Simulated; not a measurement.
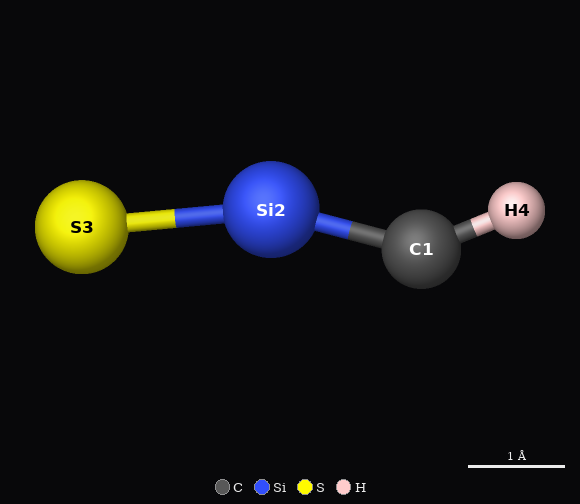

The atoms are numbered. The species has charge −1 and is a spin singlet. The geometry was computed by an optimisation with PBE0-D4/def2-TZVPD. No frequency run is at hand to confirm it as a minimum.

Give the bond lengths.

```csv
bond,length (Å)
C1–Si2,1.634
C1–H4,1.079
Si2–S3,1.998
```

Cost: the PBE0-D4/def2-TZVPD run behind this (4 atoms in its input) took 21 s of wall time on 2 threads of Arm Neoverse V1. The host was shared, and the program was a development build.
